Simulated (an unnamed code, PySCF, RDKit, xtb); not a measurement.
# GeSiH5ClOF+: a search for the lowest isomer, part 2 of 3

Given the formula GeSiH5ClOF+ (charge +1) and nothing else, which arrangement of the atoms is the most stable in the gas at 298.15 K, and what are its properties?

xtb, the unnamed code and PySCF; isolated molecules. The steps go on from the part before.

## Step 6: Third filter: density-functional geometries

5 candidates are relaxed at B3LYP/6-31G* (chosen among the lowest in one piece). The first, c717a:

input.yaml

```yaml
crystal:
  periodic: [false, false, false]
  atoms:
    - {symbol: Cl, position_ang: [2.706927, 1.007265, 1.546079]}
    - {symbol: F, position_ang: [1.439599, -0.631475, -0.585001]}
    - {symbol: Ge, position_ang: [-1.357152, -0.269350, -0.230524]}
    - {symbol: O, position_ang: [0.063430, 1.191262, 0.105712]}
    - {symbol: Si, position_ang: [1.749654, 0.882054, -0.146485]}
    - {symbol: H, position_ang: [2.057211, 1.596345, -1.359630]}
    - {symbol: H, position_ang: [-0.214373, 2.033499, 0.482027]}
    - {symbol: H, position_ang: [-1.086104, -0.501037, -1.681853]}
    - {symbol: H, position_ang: [-2.527443, 0.599870, 0.139381]}
    - {symbol: H, position_ang: [-0.899191, -1.281897, 0.770907]}
basis:
  gaussian: {orbitals: 6-31G_st_-spherical.json}
total_charge: 1
hamiltonian: {xc: {name: B3LYP}}
scf: {lower_state_search: off}
relax: {f_tol: 0.003}
```

The basis set 6-31G* is read from a file made from the Basis Set Exchange's data (not shown).

The run is started by

```console
dft run input.yaml --threads 2 --pin off --max-ram 4350MiB --events-out events.jsonl --progress --plain --runs-dir runs
```

The program printed:

```text
Warning: RAYON_NUM_THREADS=2 ignored (pool sized by the plan → 2); use --threads N
The last accepted step is kept in runs//last_step.txt (removed where the run ends without a failure and the disk answers)
Functional definition: B3LYP
  name "B3LYP"
  parameter a0 = 0.2
  parameter ax = 0.72
  parameter ac = 0.81
  exchange = (1 - a0 - ax)*slater_x + ax*b88_x + a0*exact_x
  correlation = (1 - ac)*vwn_rpa_c + ac*lyp_c
these checks for a lower state are left out or cut short: stability, starts, cluster_reference, orbital_swaps, neighbouring_geometries, increment
1148 factors; integrals over basis functions are off by at most 4.1e-4 eV
mean field evaluation 1: about -81742.6080 eV, gradient 8.0e1 eV
mean field evaluation 2: about -81720.7691 eV, gradient 1.4e2 eV
mean field evaluation 4: about -81753.1923 eV, gradient 4.1e0 eV
mean field evaluation 8: about -81753.2784 eV, gradient 8.3e-2 eV
mean field evaluation 16: about -81753.2784 eV, gradient 2.3e-6 eV
mean field -81753.27840234 eV, -3004.3775669235 hartree, gradient 2.9e-6 eV, S^2 0.000000; 0 other end points of the search recorded, 0 dependent functions left out
the calculation of the forces begins
reference -81753.27868092 eV, -3004.3775771614 hartree; 42, 42 occupied and 64, 64 virtual orbitals, 1148 factors
relax step   1: F+E_penalty+E_count = -81753.27840234 eV  Δ(F+E_penalty+E_count) = +0.000e0 eV  max|allowed force component| = 1.416e0 eV/Å  Δτ_max = 0.0000 Å  (15 SCF iters, accepted)
these checks for a lower state are left out or cut short: stability, starts, cluster_reference, orbital_swaps, neighbouring_geometries, increment
1148 factors; integrals over basis functions are off by at most 4.4e-4 eV
mean field -81753.48964595 eV, -3004.3853299830 hartree, gradient 2.9e-6 eV, S^2 0.000000; 0 other end points of the search recorded, 0 dependent functions left out
the calculation of the forces begins
reference -81753.48992792 eV, -3004.3853403454 hartree; 42, 42 occupied and 64, 64 virtual orbitals, 1148 factors
relax step   2: F+E_penalty+E_count = -81753.48964595 eV  Δ(F+E_penalty+E_count) = -2.112e-1 eV  max|allowed force component| = 6.655e-1 eV/Å  Δτ_max = 0.1568 Å  (19 SCF iters, accepted)
these checks for a lower state are left out or cut short: stability, starts, cluster_reference, orbital_swaps, neighbouring_geometries, increment
1148 factors; integrals over basis functions are off by at most 4.5e-4 eV
mean field -81753.51430579 eV, -3004.3862362154 hartree, gradient 1.2e-6 eV, S^2 0.000000; 0 other end points of the search recorded, 0 dependent functions left out
the calculation of the forces begins
reference -81753.51458748 eV, -3004.3862465673 hartree; 42, 42 occupied and 64, 64 virtual orbitals, 1148 factors
relax step   3: F+E_penalty+E_count = -81753.51430579 eV  Δ(F+E_penalty+E_count) = -2.466e-2 eV  max|allowed force component| = 4.204e-1 eV/Å  Δτ_max = 0.0478 Å  (20 SCF iters, accepted)
[... from here on, the SCF cycles and remarks between the steps are left out ...]
relax step   4: F+E_penalty+E_count = -81753.52171188 eV  Δ(F+E_penalty+E_count) = -7.406e-3 eV  max|allowed force component| = 2.347e-1 eV/Å  Δτ_max = 0.0535 Å  (21 SCF iters, accepted)
relax step   5: F+E_penalty+E_count = -81753.52592194 eV  Δ(F+E_penalty+E_count) = -4.210e-3 eV  max|allowed force component| = 1.041e-1 eV/Å  Δτ_max = 0.0356 Å  (21 SCF iters, accepted)
relax step   6: F+E_penalty+E_count = -81753.52646322 eV  Δ(F+E_penalty+E_count) = -5.413e-4 eV  max|allowed force component| = 2.542e-2 eV/Å  Δτ_max = 0.0089 Å  (14 SCF iters, accepted)
relax step   7: F+E_penalty+E_count = -81753.52654744 eV  Δ(F+E_penalty+E_count) = -8.422e-5 eV  max|allowed force component| = 9.671e-3 eV/Å  Δτ_max = 0.0049 Å  (13 SCF iters, accepted)
relax step   8: F+E_penalty+E_count = -81753.52656752 eV  Δ(F+E_penalty+E_count) = -2.008e-5 eV  max|allowed force component| = 1.076e-2 eV/Å  Δτ_max = 0.0055 Å  (13 SCF iters, accepted)
relax step   9: F+E_penalty+E_count = -81753.52656527 eV  Δ(F+E_penalty+E_count) = +2.247e-6 eV  max|allowed force component| = 2.301e-2 eV/Å  Δτ_max = 0.0093 Å  (14 SCF iters, rejected (line search))
relax step  10: F+E_penalty+E_count = -81753.52660330 eV  Δ(F+E_penalty+E_count) = -3.578e-5 eV  max|allowed force component| = 2.191e-3 eV/Å  Δτ_max = 0.0045 Å  (13 SCF iters, accepted)
relax step  11: F+E_penalty+E_count = -81753.52662504 eV  Δ(F+E_penalty+E_count) = -2.173e-5 eV  max|allowed force component| = 3.783e-3 eV/Å  Δτ_max = 0.0137 Å  (14 SCF iters, accepted)
relax step  12: F+E_penalty+E_count = -81753.52662747 eV  Δ(F+E_penalty+E_count) = -2.438e-6 eV  max|allowed force component| = 4.503e-3 eV/Å  Δτ_max = 0.0058 Å  (13 SCF iters, accepted)
these checks for a lower state are left out or cut short: stability, starts, cluster_reference, orbital_swaps, neighbouring_geometries, increment
1148 factors; integrals over basis functions are off by at most 4.4e-4 eV
mean field -81753.52663166 eV, -3004.3866891829 hartree, gradient 1.5e-6 eV, S^2 0.000000; 0 other end points of the search recorded, 0 dependent functions left out
the calculation of the forces begins
reference -81753.52691434 eV, -3004.3866995712 hartree; 42, 42 occupied and 64, 64 virtual orbitals, 1148 factors
relax step  13: F+E_penalty+E_count = -81753.52663166 eV  Δ(F+E_penalty+E_count) = -4.187e-6 eV  max|allowed force component| = 1.681e-3 eV/Å  Δτ_max = 0.0017 Å  (13 SCF iters, accepted)
Total energy: -81753.52691434 eV, -3004.3866995712 hartree
Atom 0 at     2.708396     1.161243     1.534794 Å, force     0.000470     0.000232     0.000649 eV/Å
Atom 1 at     1.675854    -0.693000    -0.625204 Å, force     0.000150    -0.000664    -0.000571 eV/Å
Atom 2 at    -1.420047    -0.234512    -0.214296 Å, force    -0.000148     0.000916     0.000123 eV/Å
Atom 3 at     0.056471     1.106484     0.066295 Å, force    -0.001678    -0.001681     0.000359 eV/Å
Atom 4 at     1.772793     0.840064    -0.212265 Å, force     0.000981     0.001029    -0.000231 eV/Å
Atom 5 at     2.201754     1.704084    -1.310320 Å, force    -0.000669    -0.000608     0.000094 eV/Å
Atom 6 at    -0.215309     1.914014     0.543684 Å, force     0.000063     0.000522    -0.000009 eV/Å
Atom 7 at    -1.227167    -0.537981    -1.700103 Å, force     0.000163     0.000069    -0.000274 eV/Å
Atom 8 at    -2.584620     0.685845     0.165501 Å, force     0.000220     0.000206    -0.000285 eV/Å
Atom 9 at    -1.035565    -1.319704     0.792528 Å, force     0.000448    -0.000020     0.000146 eV/Å
Dipole moment:    -0.676417     0.416547    -0.167484 e Å
Checks for a lower state left out: stability, starts, cluster_reference, orbital_swaps, neighbouring_geometries, increment
```

Run time: 26 s. Hardware: 2 threads of Intel Xeon 6975P-C (Granite Rapids), shared host; peak memory 0.25 GiB.

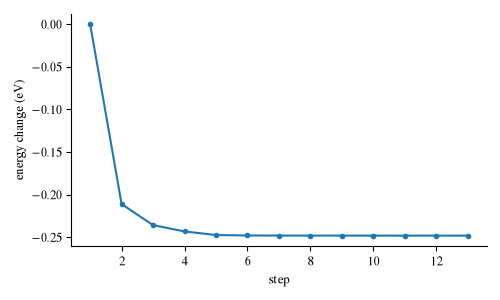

Energy along the run, all evaluated steps.

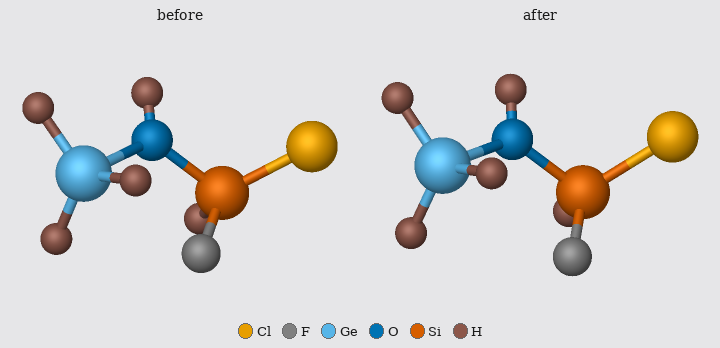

Before and after, at one scale.

After the run. Bond lengths: Ge3–O4 2.014 Å, Cl1–Si5 2.008 Å, F2–Si5 1.591 Å, O4–Si5 1.759 Å, Si5–H6 1.462 Å, O4–H7 0.977 Å, Ge3–H8 1.529 Å, Ge3–H9 1.532 Å, Ge3–H10 1.529 Å. Some angles: Ge3–O4–Si5 126.3°, Cl1–Si5–F2 114.1°, Cl1–Si5–O4 107.0°, F2–Si5–O4 97.3°, Ge3–O4–H7 114.5°, Si5–O4–H7 118.3°, O4–Ge3–H8 100.1°, O4–Ge3–H9 97.0°, O4–Ge3–H10 101.3°, Cl1–Si5–H6 115.0°.

## Step 7: Ranking at B3LYP/6-31G*

| label | spin | r2SCAN-D4/def2-SVP (kcal/mol) | B3LYP/6-31G*, relaxed (kcal/mol) | time | note |
| --- | --- | --- | --- | --- | --- |
| c717a | singlet | 0.0 | 0.0 | 26 s |  |
| c717b | singlet | 0.1 | 0.0 | 2.1 min | same minimum as c717a |
| c343b | singlet | 11.9 | 7.1 | 97 s | same minimum as c343a |
| c343a | singlet | 11.8 | 7.1 | 2.9 min |  |
| c492b | singlet | 19.5 | 21.5 | 2.1 min |  |

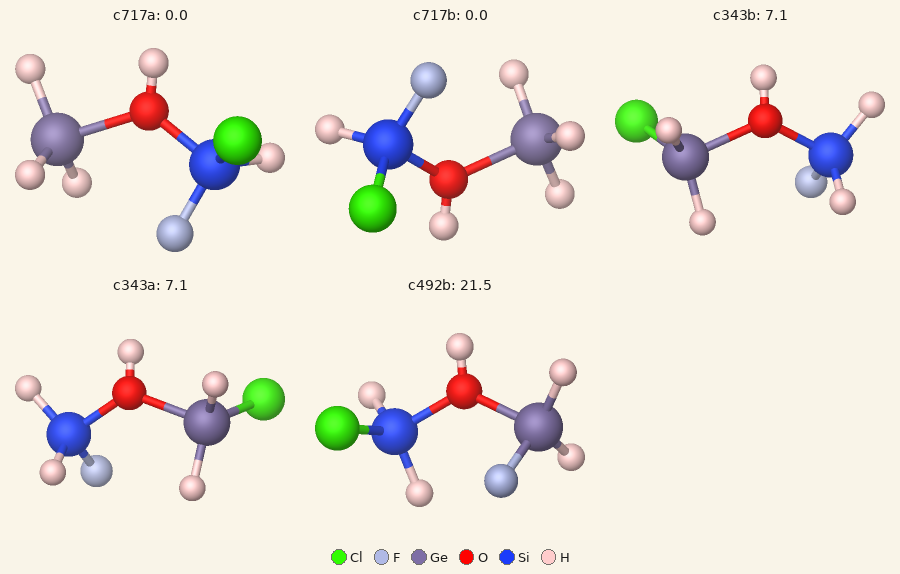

The relaxed structures, with energies at B3LYP/6-31G* in kcal/mol.

## Step 8: Harmonic analysis of the finalists

The lowest few in one piece go on as finalists. Harmonic vibrations at B3LYP/6-31G* test each finalist and give the zero-point energy and the thermal terms. The first, c717a:

input.yaml

```yaml
crystal:
  periodic: [false, false, false]
  atoms:
    - {symbol: Cl, position_ang: [2.708396, 1.161243, 1.534794]}
    - {symbol: F, position_ang: [1.675854, -0.693000, -0.625204]}
    - {symbol: Ge, position_ang: [-1.420047, -0.234512, -0.214296]}
    - {symbol: O, position_ang: [0.056471, 1.106484, 0.066295]}
    - {symbol: Si, position_ang: [1.772793, 0.840064, -0.212265]}
    - {symbol: H, position_ang: [2.201754, 1.704084, -1.310320]}
    - {symbol: H, position_ang: [-0.215309, 1.914014, 0.543684]}
    - {symbol: H, position_ang: [-1.227167, -0.537981, -1.700103]}
    - {symbol: H, position_ang: [-2.584620, 0.685845, 0.165501]}
    - {symbol: H, position_ang: [-1.035565, -1.319704, 0.792528]}
basis:
  gaussian:
    orbitals: 6-31G_st_-spherical.json
total_charge: 1
hamiltonian:
  xc: {name: B3LYP}
phonons: {}
scf:
  lower_state_search: "off"
```

The basis set 6-31G* is read from a file made from the Basis Set Exchange's data (not shown).

The run is started by

```console
dft run input.yaml --threads 2 --pin off --max-ram 4350MiB --events-out events.jsonl --progress --plain --runs-dir runs
```

The program printed, cut to the lines that bear on the results:

```text
Warning: RAYON_NUM_THREADS=2 ignored (pool sized by the plan → 2); use --threads N
Functional definition: B3LYP
  name "B3LYP"
[...]
1151 factors; integrals over basis functions are off by at most 4.4e-4 eV
[...]
mean field -81753.52663551 eV, -3004.3866893245 hartree, gradient 2.6e-6 eV, S^2 0.000000; 0 other end points of the search recorded, 0 dependent functions left out
[...]
Atom 9 at    -1.035565    -1.319704     0.792528 Å, force     0.000442    -0.000021     0.000174 eV/Å
Dipole moment:    -0.676417     0.416547    -0.167485 e Å
Vibrations: 29.71 94.80 103.61 149.91 248.59 282.40 345.68 432.92 574.86 577.25 604.92 689.28 789.23 843.50 849.18 853.04 855.61 967.43 1156.76 2186.00 2230.43 2240.28 2411.03 3694.26 cm⁻¹, zero-point energy 1.438878 eV
Checks for a lower state left out: stability, starts, cluster_reference, orbital_swaps, neighbouring_geometries, increment
```

Wall time 2 min (2 threads of Intel Xeon 6975P-C (Granite Rapids), shared host); peak memory 0.26 GiB.

## Step 9: Zero-point energy and free-energy terms

At 298.15 K and 1 atm, ideal gas, rigid rotor and harmonic oscillator:

| label | SMILES | spin | point group | lowest mode (cm⁻¹) | zero-point (kcal/mol) | G − E (kcal/mol) |
| --- | --- | --- | --- | --- | --- | --- |
| c717a | F[Si@H](Cl)[OH+][GeH3] | singlet | C1 | 30 | 33.2 | 10.6 |
| c343a | F[SiH2][OH+][GeH2][Cl] | singlet | C1 | 24 | 33.7 | 10.5 |
| c492b | [F][GeH2][OH+][SiH2]Cl | singlet | C1 | 27 | 33.4 | 10.6 |

Chiral structures get −RT ln 2 for their mirror image.

## Step 10: Last filter: a higher level

Each finalist gets a single point at CCSD(T)/def2-SVP + MP2/def2-TZVPP - MP2/def2-SVP.

c717a, CCSD(T)/def2-SVP:

input.yaml: that of step 8 with these lines changed.

```diff
@@ -15,8 +15,6 @@
   gaussian:
-    orbitals: 6-31G_st_-spherical.json
+    orbitals: def2-SVP
 total_charge: 1
-hamiltonian:
-  xc: {name: B3LYP}
-phonons: {}
-scf:
-  lower_state_search: "off"
+correlation:
+  method: ccsd_t
+  frozen_orbitals: {O: 1, H: 0, F: 1, Si: 5, Ge: 9, Cl: 5}
```

The run is started by

```console
dft run input.yaml --threads 2 --pin off --max-ram 4350MiB --events-out events.jsonl --progress --plain --runs-dir runs
```

The program printed, cut to the lines that bear on the results:

```text
Warning: RAYON_NUM_THREADS=2 ignored (pool sized by the plan → 2); use --threads N
Functional definition: HF
  name "HF"
[...]
1150 factors; integrals over basis functions are off by at most 1.3e-3 eV
[...]
mean field -81641.84832869 eV, -3000.2825872470 hartree, gradient 9.3e-6 eV, S^2 0.000000; 0 other end points of the search recorded, 0 dependent functions left out
21 core orbitals not correlated: weight in the atoms' cores, before any rotation towards them, 1.000 or more for the frozen orbitals, at most 0.000 for the correlated occupied ones
reference -81641.84832869 eV, -3000.2825872470 hartree; 21, 21 occupied and 79, 79 virtual orbitals, 1150 factors
second order -22.46170288 eV of doubles, -0.00000000 eV of singles
cycle   1  -22.74930270 eV  change   -2.9e-1 eV  update   1.1e-1
[...]
cycle   8  -23.46195913 eV  change    3.8e-5 eV  update   3.7e-5
perturbative correction -0.50275430 eV, -0.0184758796 hartree
Total energy: -81665.81304212 eV, -3001.1632742216 hartree
```

It took 10 s on 2 threads of Intel Xeon 6975P-C (Granite Rapids), shared host; peak memory 0.63 GiB.

## Step 11: c717a at MP2/def2-TZVPP

input.yaml: that of step 10 with these lines changed.

```diff
@@ -15,6 +15,6 @@
   gaussian:
-    orbitals: def2-SVP
+    orbitals: def2-TZVPP
 total_charge: 1
 correlation:
-  method: ccsd_t
+  method: mp2
   frozen_orbitals: {O: 1, H: 0, F: 1, Si: 5, Ge: 9, Cl: 5}
```

The run is started by

```console
dft run input.yaml --threads 2 --pin off --max-ram 4350MiB --events-out events.jsonl --progress --plain --runs-dir runs
```

The program printed, cut to the lines that bear on the results:

```text
Warning: RAYON_NUM_THREADS=2 ignored (pool sized by the plan → 2); use --threads N
Functional definition: HF
  name "HF"
[...]
1601 factors; integrals over basis functions are off by at most 8.4e-4 eV
[...]
mean field -81662.55458920 eV, -3001.0435282855 hartree, gradient 3.5e-6 eV, S^2 0.000000; 0 other end points of the search recorded, 0 dependent functions left out
21 core orbitals not correlated: weight in the atoms' cores, before any rotation towards them, 1.000 or more for the frozen orbitals, at most 0.000 for the correlated occupied ones
reference -81662.55458920 eV, -3001.0435282855 hartree; 21, 21 occupied and 222, 222 virtual orbitals, 1601 factors
second order -28.40493635 eV of doubles, -0.00000000 eV of singles
Total energy: -81690.95952555 eV, -3002.0873904428 hartree
```

It took 5.7 s on 2 threads of Intel Xeon 6975P-C (Granite Rapids), shared host; peak memory 0.72 GiB.

## Step 12: c343a at CCSD(T)/def2-SVP

input.yaml

```yaml
crystal:
  periodic: [false, false, false]
  atoms:
    - {symbol: Cl, position_ang: [0.471215, -1.530504, 2.027339]}
    - {symbol: F, position_ang: [-0.378983, -2.756183, -1.930389]}
    - {symbol: Ge, position_ang: [-1.044906, -0.531373, 0.937658]}
    - {symbol: O, position_ang: [-0.213636, -0.331572, -0.864078]}
    - {symbol: Si, position_ang: [-0.575120, -1.236224, -2.353650]}
    - {symbol: H, position_ang: [0.456489, -0.754240, -3.279961]}
    - {symbol: H, position_ang: [-1.986006, -0.928417, -2.606260]}
    - {symbol: H, position_ang: [0.679076, 0.066801, -0.826428]}
    - {symbol: H, position_ang: [-2.230878, -1.416112, 0.548816]}
    - {symbol: H, position_ang: [-1.204146, 0.938110, 1.333380]}
basis:
  gaussian: {orbitals: def2-SVP}
total_charge: 1
correlation: {method: ccsd_t, frozen_orbitals: {O: 1, H: 0, F: 1, Si: 5, Ge: 9, Cl: 5}}
```

The run is started by

```console
dft run input.yaml --threads 2 --pin off --max-ram 4350MiB --events-out events.jsonl --progress --plain --runs-dir runs
```

The program printed, cut to the lines that bear on the results:

```text
Warning: RAYON_NUM_THREADS=2 ignored (pool sized by the plan → 2); use --threads N
Functional definition: HF
  name "HF"
[...]
1151 factors; integrals over basis functions are off by at most 1.4e-3 eV
[...]
mean field -81641.47779834 eV, -3000.2689705077 hartree, gradient 6.5e-7 eV, S^2 0.000000; 0 other end points of the search recorded, 0 dependent functions left out
21 core orbitals not correlated: weight in the atoms' cores, before any rotation towards them, 1.000 or more for the frozen orbitals, at most 0.000 for the correlated occupied ones
reference -81641.47779834 eV, -3000.2689705077 hartree; 21, 21 occupied and 79, 79 virtual orbitals, 1151 factors
second order -22.44729539 eV of doubles, -0.00000000 eV of singles
cycle   1  -22.73083851 eV  change   -2.8e-1 eV  update   1.1e-1
[...]
cycle   8  -23.45234628 eV  change    3.8e-5 eV  update   4.8e-5
perturbative correction -0.50990085 eV, -0.0187385108 hartree
Total energy: -81665.44004547 eV, -3001.1495668477 hartree
```

It took 11 s on 2 threads of Intel Xeon 6975P-C (Granite Rapids), shared host; peak memory 0.63 GiB.

## Step 13: The ranking

Energies in kcal/mol from c717a; G adds the thermal terms to the CCSD(T)/def2-SVP + MP2/def2-TZVPP - MP2/def2-SVP energy. The columns left of the relaxed level are at the tight-binding geometries.

| label | SMILES | spin | GFN2-xTB | HF/STO-3G | r2SCAN-D4/def2-SVP | B3LYP/6-31G* | HF/def2-SVP | MP2/def2-SVP | CCSD(T)/def2-SVP + MP2/def2-TZVPP - MP2/def2-SVP | G | share at equilibrium | T1 |
| --- | --- | --- | --- | --- | --- | --- | --- | --- | --- | --- | --- | --- |
| c717a | F[Si@H](Cl)[OH+][GeH3] | singlet | 0.0 | 0.0 | 0.0 | 0.0 | 0.0 | 0.0 | 0.0 | 0.0 | 100.0 % | 0.011 |
| c343a | F[SiH2][OH+][GeH2][Cl] | singlet | -13.5 | 3.9 | 11.8 | 7.1 | 8.5 | 8.9 | 9.3 | 9.3 | < 0.1 % | 0.011 |
| c492b | [F][GeH2][OH+][SiH2]Cl | singlet | 5.4 | 4.8 | 19.5 | 21.5 | 21.2 | 19.9 | 23.3 | 23.4 | < 0.1 % | 0.011 |

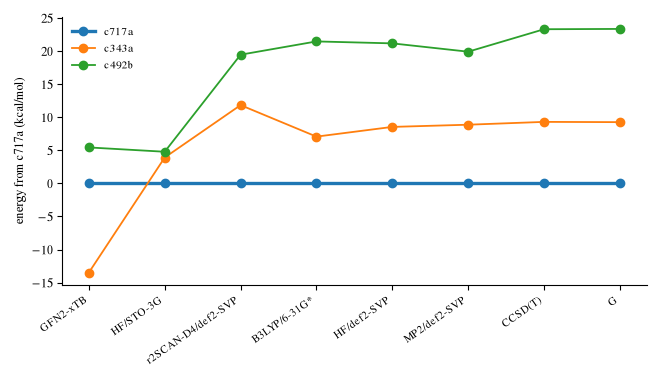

The finalists at each level, measured from c717a.

Lowest found: c717a, `F[Si@H](Cl)[OH+][GeH3]`, a singlet of point group C1. Bond lengths: Ge3–O4 2.014 Å, Cl1–Si5 2.008 Å, F2–Si5 1.591 Å, O4–Si5 1.759 Å, Si5–H6 1.462 Å, O4–H7 0.977 Å, Ge3–H8 1.529 Å, Ge3–H9 1.532 Å, Ge3–H10 1.529 Å. Some angles: Ge3–O4–Si5 126.3°, Cl1–Si5–F2 114.1°, Cl1–Si5–O4 107.0°, F2–Si5–O4 97.3°, Ge3–O4–H7 114.5°, Si5–O4–H7 118.3°, O4–Ge3–H8 100.1°, O4–Ge3–H9 97.0°, O4–Ge3–H10 101.3°, Cl1–Si5–H6 115.0°.

```xyz
10

Cl    2.7084    1.1612    1.5348
F     1.6759   -0.6930   -0.6252
Ge   -1.4200   -0.2345   -0.2143
O     0.0565    1.1065    0.0663
Si    1.7728    0.8401   -0.2123
H     2.2018    1.7041   -1.3103
H    -0.2153    1.9140    0.5437
H    -1.2272   -0.5380   -1.7001
H    -2.5846    0.6858    0.1655
H    -1.0356   -1.3197    0.7925
```

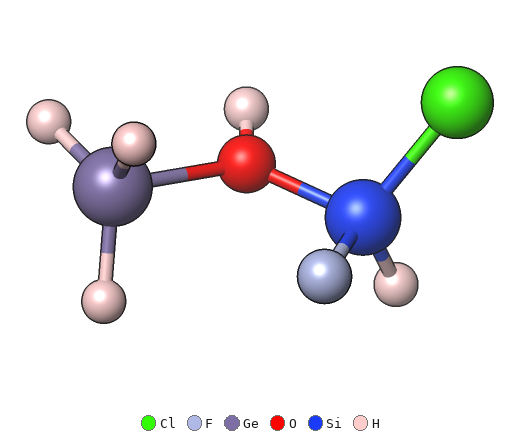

The lowest structure found, seen from a chosen angle (chlorine green, fluorine light blue, germanium purple, oxygen red, silicon blue, hydrogen pink).

## Step 14: Density, orbitals and dipole (PBE0/def2-SVPD)

input.yaml

```yaml
crystal:
  periodic: [false, false, false]
  atoms:
    - {symbol: Cl, position_ang: [2.708396, 1.161243, 1.534794]}
    - {symbol: F, position_ang: [1.675854, -0.693000, -0.625204]}
    - {symbol: Ge, position_ang: [-1.420047, -0.234512, -0.214296]}
    - {symbol: O, position_ang: [0.056471, 1.106484, 0.066295]}
    - {symbol: Si, position_ang: [1.772793, 0.840064, -0.212265]}
    - {symbol: H, position_ang: [2.201754, 1.704084, -1.310320]}
    - {symbol: H, position_ang: [-0.215309, 1.914014, 0.543684]}
    - {symbol: H, position_ang: [-1.227167, -0.537981, -1.700103]}
    - {symbol: H, position_ang: [-2.584620, 0.685845, 0.165501]}
    - {symbol: H, position_ang: [-1.035565, -1.319704, 0.792528]}
basis:
  gaussian:
    orbitals: def2-SVPD
total_charge: 1
hamiltonian:
  xc: {name: PBE0}
output:
  forces: true
  orbitals: {seedname: orbitals}
```

The run is started by

```console
dft run input.yaml --threads 2 --pin off --max-ram 4350MiB --events-out events.jsonl --progress --plain --runs-dir runs
```

The program printed, cut to the lines that bear on the results:

```text
Warning: RAYON_NUM_THREADS=2 ignored (pool sized by the plan → 2); use --threads N
Functional definition: PBE0
  name "PBE0"
[...]
1678 factors; integrals over basis functions are off by at most 1.2e-3 eV
[...]
mean field -81724.49671879 eV, -3003.3198595620 hartree, gradient 3.0e-5 eV, S^2 0.000000; 0 other end points of the search recorded, 0 dependent functions left out
[...]
Atom 5 at     2.201754     1.704084    -1.310320 Å, force     0.033788     0.044025    -0.088904 eV/Å
Atom 6 at    -0.215309     1.914014     0.543684 Å, force     0.132426    -0.307691    -0.201113 eV/Å
Atom 7 at    -1.227167    -0.537981    -1.700103 Å, force     0.004864     0.039910     0.140058 eV/Å
Atom 8 at    -2.584620     0.685845     0.165501 Å, force     0.123351    -0.073153    -0.033852 eV/Å
Atom 9 at    -1.035565    -1.319704     0.792528 Å, force    -0.011495     0.117142    -0.093090 eV/Å
Dipole moment:    -0.629104     0.426223    -0.125941 e Å
```

Wall time 5.4 s (2 threads of Intel Xeon 6975P-C (Granite Rapids), shared host); peak memory 0.55 GiB.

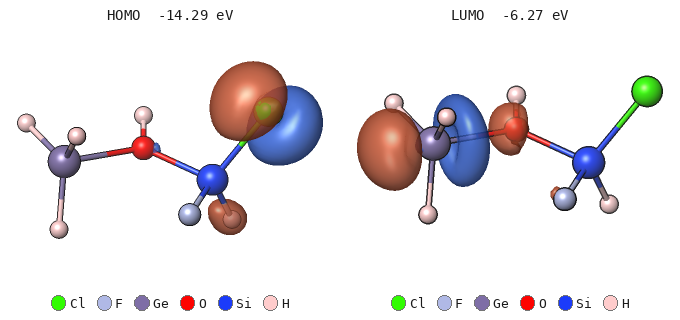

Frontier orbitals of this run, surfaces at ±0.2 Å^-3/2.

(Continued in part 3 of 3.)
